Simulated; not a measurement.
# Cd3BiAs: response properties

Aim: for Cd3BiAs, find the volume at zero pressure.

Method: DFT LDA, scalar-relativistic, plane waves, PAW.

**1. The structure to begin with**

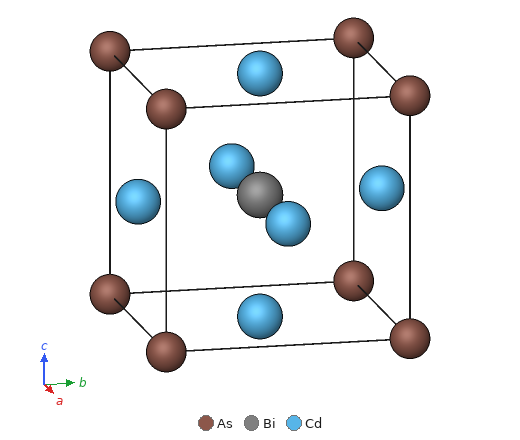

The starting structure, seen slightly off an axis (arsenic brown, bismuth grey, cadmium blue). Atoms on the faces are drawn again on the opposite ones.

As a file:

```xyz
5
Lattice="6.5000 0.0000 0.0000 0.0000 6.5000 0.0000 0.0000 0.0000 6.5000" Properties=species:S:1:pos:R:3 pbc="T T T"
As    0.0000    0.0000    0.0000
Bi    3.2500    3.2500    3.2500
Cd    3.2500    3.2500    0.0000
Cd    3.2500    0.0000    3.2500
Cd    0.0000    3.2500    3.2500
```

This is a trial structure built by rule; it need not be a known or stable form of this composition.

The cell is the ideal cubic antiperovskite prototype; whether it is the stable structure of this composition wasn't checked.

**2. Seeking zero pressure, try 1**

Input file input.yaml:

```yaml
crystal:
  lattice:
    - [6.5, 0.0, 0.0]
    - [0.0, 6.5, 0.0]
    - [0.0, 0.0, 6.5]
  atoms:
    - { symbol: As, position: [0.0, 0.0, 0.0] }
    - { symbol: Bi, position: [0.5, 0.5, 0.5] }
    - { symbol: Cd, position: [0.5, 0.5, 0.0] }
    - { symbol: Cd, position: [0.5, 0.0, 0.5] }
    - { symbol: Cd, position: [0.0, 0.5, 0.5] }
basis:
  ecutwfc: 420
kpoints:
  mp_grid: { grid: [4, 4, 4] }
hamiltonian:
  xc: lda
scf:
  occupations: { method: gaussian, width: 0.05 }
output:
  forces: true
  stress: true
  eigenvalues: true
```

Run with:

```
dft run input.yaml --threads 1 --pin off --max-ram 1228MiB --backend cpu --events-out ev --progress --plain --runs-dir out
```

Standard output:

```text
[... 39 lines left out ...]
SCF 1 converged in 10 iterations: F = -41205.808724 eV  dr2 = 1.10e-8
SCF converged after 10 iterations
Free energy (F): -41205.808724 eV
Harris-Foulkes:  -41205.808724 eV  (|F-HF|=1.01e-8)
Internal energy: -41205.772882 eV  (E = F + TS)
E sigma→0 (E₀):  -41205.790803 eV
Entropy (-TS):   -0.035842 eV (-7.168 meV/atom)
Fermi energy:    2.686749 eV
--- Per-component energies (eV) ---
  E_band       = -2399.683562
  E_kinetic    = 1910.741081
  E_local      = -18152.468888  (includes V_loc(G=0)·N_el)
  E_nonlocal   = 17.831154
  E_hartree    = 8191.803003
  E_xc         = -742.085505
  E_vxc        = -870.115521  (∫ρ·V_xc dr)
  E_paw        = -23949.387568  (= ΣΔE_a)
  E_vpaw       = -1689.278720  (= ΣTr[D̂ρ^β])
  E_aug_tail   = -0.000477  (compensation charges beyond the density's cutoff)
  E_ewald      = -8486.575734
  E_core_change = 4.370052  (= ΣΔE_core)
  E_smearing   = -0.035842  (= −TS)
  E_closure    = -0.000000  (closes the sum)
  Σ components = -41205.808724   (vs F -41205.808724, Δ=0.00e0)
--- Forces (eV/Å), atoms counted from 1 ---
  atom   1  As     0.00000000     0.00000000     0.00000000
  atom   2  Bi     0.00000000    -0.00000000     0.00000000
  atom   3  Cd     0.00000000    -0.00000000     0.00000000
  atom   4  Cd     0.00000000    -0.00000000     0.00000000
  atom   5  Cd     0.00000000     0.00000000    -0.00000000
  max |Σ_I F_I| component: 4.88e-28 eV/Å
--- Stress (GPa, compression-positive) ---
       -4.460654       0.000000       0.000000
        0.000000      -4.460654       0.000000
        0.000000      -0.000000      -4.460654
  P = ⅓ Tr σ = -4.4607 GPa (-44.607 kbar)
--- Band table (eV; the first three rows and the last of 10) ---
  k-point 0: bands = ["-99.5520", "-99.5520", "-99.5520", "-60.6963", "-60.6963", "-60.6963", "-60.6963", "-60.6963", "-60.6963", "-60.6750", "-60.6750", "-60.6750", "-32.5305", "-32.5305", "-32.5305", "-32.5305", "-32.5305", "-20.0147", "-20.0147", "-20.0015", "-20.0015", "-20.0015", "-8.2344", "-6.3997", "-5.6355", "-5.6355", "-5.6355", "-5.6235", "-5.6235", "-5.5924", "-5.5924", "-5.5740", "-5.5740", "-5.5740", "-5.5593", "-5.5593", "-5.5593", "-5.5547", "-5.3215", "0.4434", "0.8294", "0.8294", "0.8294", "1.0277", "1.0277", "2.7201", "2.7201", "2.7201", "6.4093", "6.4093", "6.4093", "6.6789", "6.6789", "6.6789"]
  k-point 1: bands = ["-99.5520", "-99.5520", "-99.5520", "-60.6963", "-60.6963", "-60.6963", "-60.6963", "-60.6963", "-60.6963", "-60.6750", "-60.6750", "-60.6750", "-32.5305", "-32.5305", "-32.5305", "-32.5305", "-32.5305", "-20.0147", "-20.0140", "-20.0015", "-20.0014", "-20.0014", "-8.1912", "-6.3958", "-5.6549", "-5.6346", "-5.6263", "-5.6263", "-5.6234", "-5.5919", "-5.5875", "-5.5755", "-5.5755", "-5.5749", "-5.5711", "-5.5711", "-5.5593", "-5.5592", "-5.3741", "-0.3569", "0.5216", "0.9043", "0.9043", "1.0560", "2.6810", "2.6890", "2.6890", "3.0210", "5.8717", "6.0086", "6.0109", "6.0109", "6.4057", "6.4057"]
  k-point 2: bands = ["-99.5520", "-99.5520", "-99.5520", "-60.6963", "-60.6963", "-60.6963", "-60.6963", "-60.6963", "-60.6963", "-60.6750", "-60.6750", "-60.6750", "-32.5305", "-32.5305", "-32.5305", "-32.5305", "-32.5305", "-20.0147", "-20.0134", "-20.0015", "-20.0014", "-20.0014", "-8.1454", "-6.3920", "-5.6995", "-5.6337", "-5.6233", "-5.6034", "-5.6034", "-5.5997", "-5.5997", "-5.5913", "-5.5798", "-5.5757", "-5.5739", "-5.5739", "-5.5664", "-5.5593", "-5.4169", "-0.7299", "0.4341", "0.9869", "0.9869", "1.0854", "2.6451", "2.6451", "3.1010", "4.6977", "5.5181", "5.5202", "5.7818", "5.7818", "6.1562", "6.1562"]
  k-point 9: bands = ["-99.5520", "-99.5520", "-99.5520", "-60.6963", "-60.6963", "-60.6963", "-60.6963", "-60.6963", "-60.6963", "-60.6750", "-60.6750", "-60.6750", "-32.5305", "-32.5305", "-32.5305", "-32.5305", "-32.5305", "-20.0127", "-20.0127", "-20.0013", "-20.0013", "-20.0013", "-7.9455", "-6.3905", "-5.7181", "-5.7181", "-5.7181", "-5.6071", "-5.6071", "-5.6071", "-5.6013", "-5.6013", "-5.6013", "-5.5801", "-5.5680", "-5.5680", "-5.5592", "-5.5592", "-5.5592", "-0.5696", "-0.5696", "-0.5696", "2.1868", "2.1868", "2.1868", "4.8784", "4.8784", "4.8784", "5.0179", "5.0179", "5.0179", "5.8183", "6.6931", "6.6931"]
```

Run time: 18 s. Hardware: 1 thread of an Arm CPU, shared host; peak memory 0.54 GiB.

**3. Coarse point 2 of the search for the rest volume**

input.yaml, as its differences from that of step 2:

```diff
@@ -2,5 +2,5 @@
   lattice:
-    - [6.5, 0.0, 0.0]
-    - [0.0, 6.5, 0.0]
-    - [0.0, 0.0, 6.5]
+    - [6.418441333, 0.0, 0.0]
+    - [0.0, 6.418441333, 0.0]
+    - [0.0, 0.0, 6.418441333]
   atoms:
```

Run with:

```
dft run input.yaml --threads 1 --pin off --max-ram 1228MiB --backend cpu --events-out ev --progress --plain --runs-dir out
```

Standard output:

```text
[... 39 lines left out ...]
SCF 1 converged in 10 iterations: F = -41206.097426 eV  dr2 = 1.02e-8
SCF converged after 10 iterations
Free energy (F): -41206.097426 eV
Harris-Foulkes:  -41206.097426 eV  (|F-HF|=8.13e-9)
Internal energy: -41206.062069 eV  (E = F + TS)
E sigma→0 (E₀):  -41206.079747 eV
Entropy (-TS):   -0.035357 eV (-7.071 meV/atom)
Fermi energy:    2.975116 eV
--- Per-component energies (eV) ---
  E_band       = -2376.488311
  E_kinetic    = 1910.961614
  E_local      = -17960.450751  (includes V_loc(G=0)·N_el)
  E_nonlocal   = 17.821840
  E_hartree    = 8107.493825
  E_xc         = -742.492048
  E_vxc        = -870.652749  (∫ρ·V_xc dr)
  E_paw        = -23949.352086  (= ΣΔE_a)
  E_vpaw       = -1689.157550  (= ΣTr[D̂ρ^β])
  E_aug_tail   = -0.000481  (compensation charges beyond the density's cutoff)
  E_ewald      = -8594.414034
  E_core_change = 4.370052  (= ΣΔE_core)
  E_smearing   = -0.035357  (= −TS)
  E_closure    = -0.000000  (closes the sum)
  Σ components = -41206.097426   (vs F -41206.097426, Δ=0.00e0)
--- Forces (eV/Å), atoms counted from 1 ---
  atom   1  As    -0.00000000    -0.00000000    -0.00000000
  atom   2  Bi     0.00000000     0.00000000     0.00000000
  atom   3  Cd    -0.00000000    -0.00000000     0.00000000
  atom   4  Cd     0.00000000    -0.00000000    -0.00000000
  atom   5  Cd     0.00000000     0.00000000    -0.00000000
  max |Σ_I F_I| component: 2.34e-28 eV/Å
--- Stress (GPa, compression-positive) ---
       -4.600357      -0.000000       0.000000
        0.000000      -4.600357       0.000000
       -0.000000      -0.000000      -4.600357
  P = ⅓ Tr σ = -4.6004 GPa (-46.004 kbar)
--- Band table (eV; the first three rows and the last of 10) ---
  k-point 0: bands = ["-99.2998", "-99.2998", "-99.2998", "-60.4424", "-60.4424", "-60.4424", "-60.4424", "-60.4424", "-60.4424", "-60.4259", "-60.4259", "-60.4259", "-32.2255", "-32.2255", "-32.2255", "-32.2255", "-32.2255", "-19.7504", "-19.7504", "-19.7340", "-19.7340", "-19.7340", "-8.0513", "-6.1030", "-5.3912", "-5.3912", "-5.3912", "-5.3779", "-5.3779", "-5.3373", "-5.3373", "-5.3167", "-5.3167", "-5.3167", "-5.3059", "-5.3059", "-5.3059", "-5.2947", "-5.0373", "0.7382", "1.0196", "1.0196", "1.0196", "1.3177", "1.3177", "3.0099", "3.0099", "3.0099", "6.7230", "6.7230", "6.7230", "7.0454", "7.0454", "7.0454"]
  k-point 1: bands = ["-99.2998", "-99.2998", "-99.2998", "-60.4424", "-60.4424", "-60.4424", "-60.4424", "-60.4424", "-60.4424", "-60.4259", "-60.4259", "-60.4259", "-32.2255", "-32.2255", "-32.2255", "-32.2255", "-32.2255", "-19.7504", "-19.7495", "-19.7340", "-19.7340", "-19.7340", "-8.0030", "-6.0981", "-5.4141", "-5.3902", "-5.3810", "-5.3810", "-5.3778", "-5.3366", "-5.3317", "-5.3215", "-5.3215", "-5.3176", "-5.3162", "-5.3162", "-5.3059", "-5.2998", "-5.0965", "-0.1533", "0.7970", "1.1004", "1.1004", "1.3489", "2.9752", "2.9752", "2.9853", "3.3437", "6.1564", "6.3139", "6.3139", "6.3524", "6.7459", "6.7459"]
  k-point 2: bands = ["-99.2998", "-99.2998", "-99.2998", "-60.4424", "-60.4424", "-60.4424", "-60.4424", "-60.4424", "-60.4424", "-60.4259", "-60.4259", "-60.4259", "-32.2255", "-32.2255", "-32.2255", "-32.2255", "-32.2255", "-19.7504", "-19.7487", "-19.7340", "-19.7339", "-19.7339", "-7.9514", "-6.0932", "-5.4656", "-5.3893", "-5.3776", "-5.3559", "-5.3559", "-5.3509", "-5.3509", "-5.3360", "-5.3230", "-5.3186", "-5.3169", "-5.3169", "-5.3079", "-5.3058", "-5.1448", "-0.5387", "0.6998", "1.1898", "1.1898", "1.3815", "2.9258", "2.9258", "3.4399", "5.1063", "5.7882", "5.8378", "6.0922", "6.0922", "6.4664", "6.4664"]
  k-point 9: bands = ["-99.2998", "-99.2998", "-99.2998", "-60.4424", "-60.4424", "-60.4424", "-60.4424", "-60.4424", "-60.4424", "-60.4259", "-60.4258", "-60.4258", "-32.2255", "-32.2255", "-32.2255", "-32.2255", "-32.2255", "-19.7479", "-19.7479", "-19.7338", "-19.7338", "-19.7338", "-7.7241", "-6.0925", "-5.4872", "-5.4872", "-5.4872", "-5.3574", "-5.3574", "-5.3574", "-5.3534", "-5.3534", "-5.3534", "-5.3213", "-5.3097", "-5.3097", "-5.3020", "-5.3020", "-5.3020", "-0.3643", "-0.3643", "-0.3643", "2.4201", "2.4201", "2.4201", "5.3058", "5.3058", "5.3058", "5.3400", "5.3400", "5.3400", "6.2065", "7.0425", "7.0425"]
```

Run time: 18 s. Hardware: 1 thread of an Arm CPU, shared host; peak memory 0.53 GiB.

**4. Seeking zero pressure, try 3**

input.yaml, as its differences from that of step 3:

```diff
@@ -2,5 +2,5 @@
   lattice:
-    - [6.418441333, 0.0, 0.0]
-    - [0.0, 6.418441333, 0.0]
-    - [0.0, 0.0, 6.418441333]
+    - [6.3353505377, 0.0, 0.0]
+    - [0.0, 6.3353505377, 0.0]
+    - [0.0, 0.0, 6.3353505377]
   atoms:
```

Run with:

```
dft run input.yaml --threads 1 --pin off --max-ram 1228MiB --backend cpu --events-out ev --progress --plain --runs-dir out
```

Standard output:

```text
[... 39 lines left out ...]
SCF 1 converged in 10 iterations: F = -41206.392493 eV  dr2 = 4.46e-9
SCF converged after 10 iterations
Free energy (F): -41206.392493 eV
Harris-Foulkes:  -41206.392493 eV  (|F-HF|=2.59e-9)
Internal energy: -41206.357890 eV  (E = F + TS)
E sigma→0 (E₀):  -41206.375191 eV
Entropy (-TS):   -0.034603 eV (-6.921 meV/atom)
Fermi energy:    3.284061 eV
--- Per-component energies (eV) ---
  E_band       = -2351.650857
  E_kinetic    = 1911.251576
  E_local      = -17760.352066  (includes V_loc(G=0)·N_el)
  E_nonlocal   = 17.803160
  E_hartree    = 8019.958738
  E_xc         = -742.944994
  E_vxc        = -871.251219  (∫ρ·V_xc dr)
  E_paw        = -23949.310476  (= ΣΔE_a)
  E_vpaw       = -1689.021857  (= ΣTr[D̂ρ^β])
  E_aug_tail   = -0.000479  (compensation charges beyond the density's cutoff)
  E_ewald      = -8707.133400
  E_core_change = 4.370052  (= ΣΔE_core)
  E_smearing   = -0.034603  (= −TS)
  E_closure    = -0.000000  (closes the sum)
  Σ components = -41206.392493   (vs F -41206.392493, Δ=0.00e0)
--- Forces (eV/Å), atoms counted from 1 ---
  atom   1  As    -0.00000000    -0.00000000     0.00000000
  atom   2  Bi     0.00000000    -0.00000000     0.00000000
  atom   3  Cd     0.00000000     0.00000000     0.00000000
  atom   4  Cd     0.00000000    -0.00000000     0.00000000
  atom   5  Cd     0.00000000     0.00000000    -0.00000000
  max |Σ_I F_I| component: 3.92e-28 eV/Å
--- Stress (GPa, compression-positive) ---
       -4.722823       0.000000      -0.000000
       -0.000000      -4.722823      -0.000000
        0.000000       0.000000      -4.722823
  P = ⅓ Tr σ = -4.7228 GPa (-47.228 kbar)
--- Band table (eV; the first three rows and the last of 10) ---
  k-point 0: bands = ["-99.0291", "-99.0291", "-99.0291", "-60.1698", "-60.1698", "-60.1698", "-60.1698", "-60.1698", "-60.1698", "-60.1589", "-60.1589", "-60.1589", "-31.8982", "-31.8982", "-31.8981", "-31.8981", "-31.8981", "-19.4707", "-19.4707", "-19.4506", "-19.4506", "-19.4506", "-7.8607", "-5.7863", "-5.1296", "-5.1296", "-5.1296", "-5.1146", "-5.1146", "-5.0635", "-5.0635", "-5.0403", "-5.0403", "-5.0403", "-5.0340", "-5.0340", "-5.0340", "-5.0153", "-4.7310", "1.0597", "1.2239", "1.2239", "1.2239", "1.6299", "1.6299", "3.3200", "3.3200", "3.3200", "7.0594", "7.0594", "7.0594", "7.4402", "7.4402", "7.4402"]
  k-point 1: bands = ["-99.0291", "-99.0291", "-99.0291", "-60.1698", "-60.1698", "-60.1698", "-60.1698", "-60.1698", "-60.1698", "-60.1589", "-60.1589", "-60.1589", "-31.8982", "-31.8982", "-31.8981", "-31.8981", "-31.8981", "-19.4707", "-19.4697", "-19.4506", "-19.4506", "-19.4506", "-7.8067", "-5.7801", "-5.1567", "-5.1286", "-5.1184", "-5.1184", "-5.1145", "-5.0627", "-5.0571", "-5.0511", "-5.0511", "-5.0413", "-5.0405", "-5.0405", "-5.0340", "-5.0210", "-4.7976", "0.0655", "1.0952", "1.3113", "1.3113", "1.6645", "3.2815", "3.2815", "3.3129", "3.6913", "6.4620", "6.6390", "6.6390", "6.7241", "7.1127", "7.1127"]
  k-point 2: bands = ["-99.0291", "-99.0291", "-99.0291", "-60.1698", "-60.1698", "-60.1698", "-60.1698", "-60.1698", "-60.1698", "-60.1589", "-60.1589", "-60.1589", "-31.8982", "-31.8981", "-31.8981", "-31.8981", "-31.8981", "-19.4707", "-19.4686", "-19.4506", "-19.4505", "-19.4505", "-7.7487", "-5.7739", "-5.2163", "-5.1276", "-5.1143", "-5.0908", "-5.0908", "-5.0843", "-5.0843", "-5.0619", "-5.0473", "-5.0424", "-5.0409", "-5.0409", "-5.0340", "-5.0302", "-4.8520", "-0.3316", "0.9862", "1.4083", "1.4083", "1.7008", "3.2257", "3.2257", "3.8060", "5.5434", "6.0760", "6.1838", "6.4273", "6.4273", "6.7993", "6.7993"]
  k-point 9: bands = ["-99.0291", "-99.0291", "-99.0291", "-60.1698", "-60.1698", "-60.1698", "-60.1697", "-60.1697", "-60.1697", "-60.1589", "-60.1588", "-60.1588", "-31.8981", "-31.8981", "-31.8981", "-31.8981", "-31.8981", "-19.4676", "-19.4676", "-19.4504", "-19.4504", "-19.4504", "-7.4905", "-5.7746", "-5.2413", "-5.2413", "-5.2413", "-5.0900", "-5.0900", "-5.0900", "-5.0880", "-5.0880", "-5.0880", "-5.0424", "-5.0323", "-5.0323", "-5.0254", "-5.0254", "-5.0254", "-0.1418", "-0.1418", "-0.1418", "2.6682", "2.6682", "2.6682", "5.6894", "5.6894", "5.6894", "5.7643", "5.7643", "5.7643", "6.6261", "7.4194", "7.4194"]
```

Run time: 17 s. Hardware: 1 thread of an Arm CPU, shared host; peak memory 0.54 GiB.

[end of part 1 of 2]
